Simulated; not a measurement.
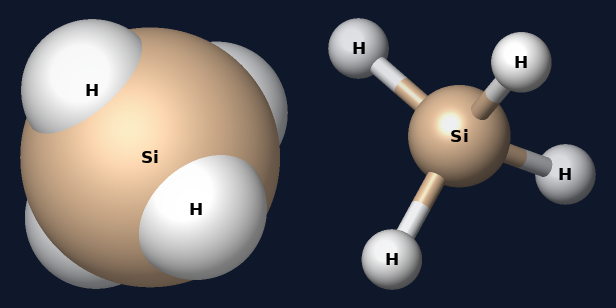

Two views of one molecule.

The geometry was computed by an optimisation with PBE0-D4/def2-TZVP.

Question: Give the formula.

Answer: SiH4, 5 atoms: 1 silicon and 4 hydrogen.

Question: How many atoms are distinct by symmetry?

Answer: 2: 1 Si, 4 H.

Question: Give the symmetry (Schoenflies symbol).

Answer: Td.

More results for the same structure follow; atom numbers are the same in all pictures, views and colours differ.

## Geometry

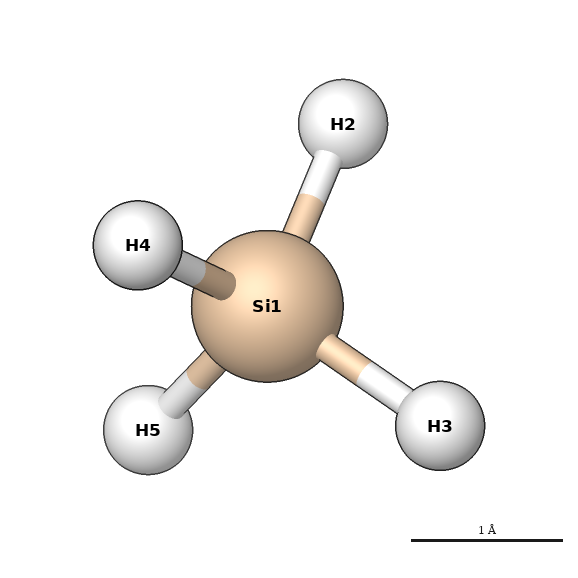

The atoms are numbered.

List the bonds and their lengths.

```csv
bond,length (Å)
Si1–H2,1.485
Si1–H3,1.485
Si1–H4,1.485
Si1–H5,1.485
```

## Vibrations

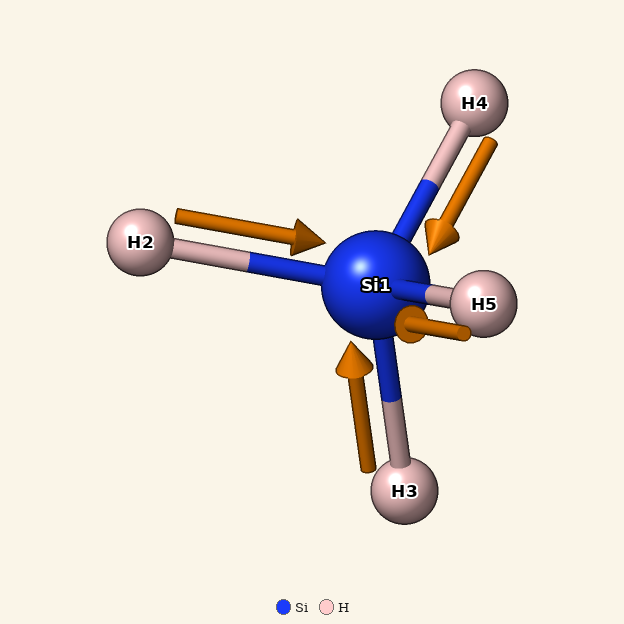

The arrows show one normal mode. Harmonic vibrations computed with RKS PBE0-D4/def2-TZVP at a stationary point of the same level.

Question: What kind of motion is it?

Answer: Mostly in-phase stretching of 4 Si–H bonds.

Question: Estimate its harmonic wavenumber.

Answer: 2236 cm⁻¹; it is mode 6 of 9 counted from the lowest.

## Electronic properties

Method: RHF-CCSD(T), frozen core/def2-TZVPP.

Question: What is the T1 diagnostic?

Answer: 0.011.

## Thermal motion

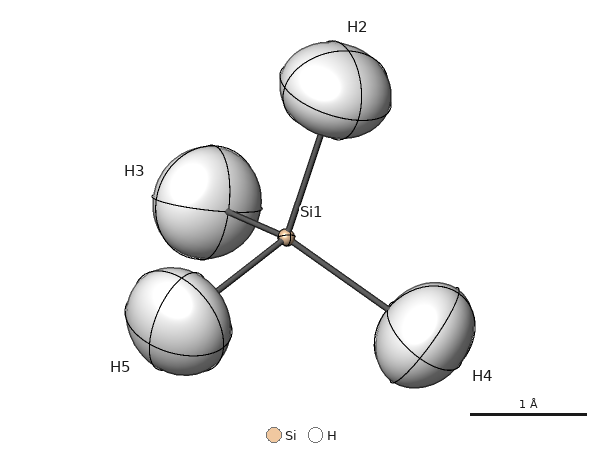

Displacement ellipsoids at the 50 % level, enlarged 3 times, from the internal vibrations of the free molecule (harmonic, no overall translation or rotation; no half-axis is drawn under 0.075 Å). Vibrations computed with RKS PBE0-D4/def2-TZVP. Temperature: 400 K.

List U_eq and the three principal root-mean-square amplitudes for each kind of atom.

| atom | U_eq (Å²) | rms amplitudes (Å) |
| --- | --- | --- |
| Si1 | 0.00007 | 0.008, 0.008, 0.008 |
| H2, H3, H4, H5 | 0.0100 | 0.085, 0.107, 0.107 |

Wall times with 5 atoms in the input: CCSD(T)/def2-TZVPP, 0.5 s; PBE0-D4/def2-TZVP relaxation, 0.95 s; PBE0-D4/def2-TZVP vibrational analysis, 3.1 s. They ran on 4 threads of Arm Neoverse V1. Launch command: `dft run in.yaml --threads 4 --pin off --events-out ev --progress --plain --max-ram 9574MiB`. Each time covers all that its run computed. The hosts were shared, and the program was a development build.
